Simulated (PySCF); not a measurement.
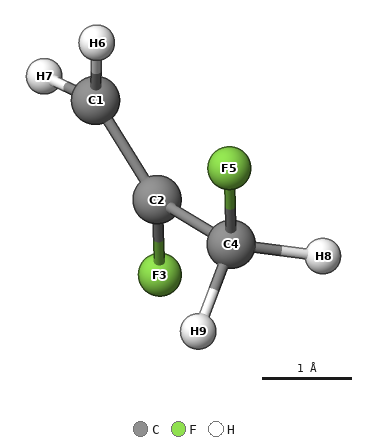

**Figure 1.** The structure as given in the input (ball-and-stick view, seen at a tilt; atoms are numbered from 1 in the order of the input). Bond lengths as drawn: C–C 1.33 to 1.49 Å, C–F 1.34 to 1.36 Å and C–H 1.09 to 1.11 Å.

# C$_{3}$H$_{4}$F$_{2}$: one change and its effect

System: C$_{3}$H$_{4}$F$_{2}$, SMILES C=C(F)CF.
Method of the first run: GIAO PBE0/6-31G* NMR shielding, non-relativistic, gas phase (PySCF 2.14.0).

The geometry comes from this level: PBE0-D3(BJ)/def2-SVP. Text and figures count atoms from 1; the logs count them from 0 in places.

## The input, the first run
```
{"job": {"kind": "nmr", "xc": "PBE0", "basis": "6-31G*", "pop": true}, "charge": 0, "multiplicity": 1}
C      1.045430     0.374915     0.870989
C      0.372531     0.275429    -0.266660
F      0.810375     0.814860    -1.408446
C     -0.932563    -0.420846    -0.480917
F     -1.386469    -0.978058     0.675619
H      0.636038    -0.085740     1.769070
H      1.994838     0.909962     0.913953
H     -0.806626    -1.205711    -1.248892
H     -1.675461     0.303076    -0.862598
```

The first line tells a small driver script what to run in PySCF; the rest is the geometry in Å.

Command:
```bash
OMP_NUM_THREADS=1 python <driver script> task.json out
```

Hardware: 1 CPU thread, shared host.

## Output (the first run)
```
coarse grid: 7912 points
cycle   1  E = -315.9694464044  dE =  5.830e-01  |g| = 6.462e-01  |ddm| = 2.706e+00
cycle   2  E = -315.8885470964  dE =  8.090e-02  |g| = 9.269e-01  |ddm| = 1.082e+00
cycle   3  E = -316.0432352615  dE = -1.547e-01  |g| = 9.024e-02  |ddm| = 6.927e-01
cycle   4  E = -316.0450708194  dE = -1.836e-03  |g| = 3.507e-02  |ddm| = 1.179e-01
cycle   5  E = -316.0453157657  dE = -2.449e-04  |g| = 1.102e-02  |ddm| = 3.445e-02
cycle   6  E = -316.0453433086  dE = -2.754e-05  |g| = 2.056e-03  |ddm| = 1.085e-02
cycle   7  E = -316.0453443118  dE = -1.003e-06  |g| = 2.841e-04  |ddm| = 1.856e-03
final grid: 78320 points
cycle   8  E = -316.0306629389  dE = -1.782e-05  |g| = 7.066e-03  |ddm| = 1.425e-02
cycle   9  E = -316.0306559224  dE =  7.016e-06  |g| = 9.750e-03  |ddm| = 1.243e-02
cycle  10  E = -316.0306738892  dE = -1.797e-05  |g| = 8.045e-04  |ddm| = 6.742e-03
cycle  11  E = -316.0306740206  dE = -1.314e-07  |g| = 1.023e-04  |ddm| = 7.362e-04
cycle  12  E = -316.0306740219  dE = -1.282e-09  |g| = 5.601e-05  |ddm| = 9.929e-05
cycle  13  E = -316.0306740225  dE = -6.278e-10  |g| = 1.448e-05  |ddm| = 5.082e-05
converged SCF energy = -316.0306740225

GIAO shielding tensors (ppm)
atom      isotropic    diamagn.    paramagn.     s11        s22        s33       span
  0 C      107.437     261.337    -153.900     16.236    124.679    181.395    165.159
  1 C       38.660     246.833    -208.174    -57.060     82.600     90.440    147.500
  2 F      308.108     471.739    -163.630    215.123    296.621    412.582    197.459
  3 C      119.047     243.897    -124.849     93.858     96.012    167.272     73.414
  4 F      441.299     470.449     -29.149    417.256    429.444    477.198     59.942
  5 H       27.379      31.086      -3.707     25.385     25.843     30.910      5.525
  6 H       27.340      29.673      -2.333     24.504     26.218     31.297      6.793
  7 H       27.213      27.577      -0.364     23.613     27.379     30.647      7.034
  8 H       27.210      27.586      -0.376     23.615     27.371     30.645      7.031
```

The second run used a changed input.

## The two runs side by side

| quantity | the first run | the second run |
| --- | --- | --- |
| outcome | converged | converged |
| total energy (hartree) | −316.030674 | −316.160896 |
| HOMO (eV) | −7.28 | −7.57 |
| LUMO (eV) | 0.77 | 0.31 |
| dipole moment (D) | 0.43 | 0.42 |
| shielding of C1 (ppm) | 107.4 | 96.9 |
| shielding of C2 (ppm) | 38.7 | 17.6 |
| shielding of F3 (ppm) | 308.1 | 291.5 |
| shielding of C4 (ppm) | 119.0 | 107.8 |
| shielding of F5 (ppm) | 441.3 | 432.1 |
| shielding of H6 (ppm) | 27.4 | 26.4 |
| shielding of H7 (ppm) | 27.3 | 26.5 |
| SCF iterations | 13 | 13 |
| basis functions | 78 | 206 |
| wall time (shared host) | 4.8 s | 15 s |

Which change of the input explains these differences?

The change (lines with − go, lines with + come):
```diff
-"basis": "6-31G*"
+"basis": "cc-pVTZ"
```

The total energy of the second run is 81.7 kcal/mol lower, which measures the change of settings and not a stability. The HOMO goes from −7.28 to −7.57 eV. The LUMO goes from 0.77 to 0.31 eV. Of all shieldings, the largest change is that of C2, by −21.1 ppm. The number of SCF iterations is the same. The basis functions go from 78 to 206.

## Output (the second run)
```
coarse grid: 7912 points
cycle   1  E = -316.0962437052  dE =  5.763e-01  |g| = 6.347e-01  |ddm| = 5.767e+00
cycle   2  E = -316.0145036016  dE =  8.174e-02  |g| = 9.438e-01  |ddm| = 1.801e+00
cycle   3  E = -316.1627153910  dE = -1.482e-01  |g| = 8.702e-02  |ddm| = 1.112e+00
cycle   4  E = -316.1641656825  dE = -1.450e-03  |g| = 4.191e-02  |ddm| = 1.830e-01
cycle   5  E = -316.1644975307  dE = -3.318e-04  |g| = 1.155e-02  |ddm| = 6.291e-02
cycle   6  E = -316.1645213157  dE = -2.378e-05  |g| = 3.297e-03  |ddm| = 1.887e-02
cycle   7  E = -316.1645237220  dE = -2.406e-06  |g| = 2.645e-04  |ddm| = 4.816e-03
final grid: 78320 points
cycle   8  E = -316.1608875506  dE = -5.725e-05  |g| = 6.348e-03  |ddm| = 7.492e-02
cycle   9  E = -316.1608832836  dE =  4.267e-06  |g| = 8.278e-03  |ddm| = 2.038e-02
cycle  10  E = -316.1608959103  dE = -1.263e-05  |g| = 1.077e-03  |ddm| = 1.030e-02
cycle  11  E = -316.1608960779  dE = -1.677e-07  |g| = 1.963e-04  |ddm| = 1.736e-03
cycle  12  E = -316.1608960841  dE = -6.170e-09  |g| = 5.497e-05  |ddm| = 3.131e-04
cycle  13  E = -316.1608960846  dE = -4.562e-10  |g| = 2.775e-05  |ddm| = 1.041e-04
converged SCF energy = -316.1608960846

GIAO shielding tensors (ppm)
atom      isotropic    diamagn.    paramagn.     s11        s22        s33       span
  0 C       96.862     257.391    -160.529     -4.235    118.313    176.507    180.742
  1 C       17.570     247.898    -230.328    -90.126     66.549     76.287    166.413
  2 F      291.504     469.353    -177.849    193.705    288.680    392.126    198.422
  3 C      107.845     236.795    -128.950     82.241     82.378    158.918     76.677
  4 F      432.142     469.389     -37.247    409.083    415.519    471.824     62.741
  5 H       26.403      31.064      -4.661     24.512     24.707     29.990      5.478
  6 H       26.487      30.460      -3.973     23.812     25.505     30.144      6.331
  7 H       26.598      28.382      -1.784     23.271     26.560     29.963      6.693
  8 H       26.595      28.387      -1.792     23.272     26.552     29.961      6.689
```

Hardware for the timed runs behind this: one thread of Arm Neoverse V2. The machines were shared with other jobs.
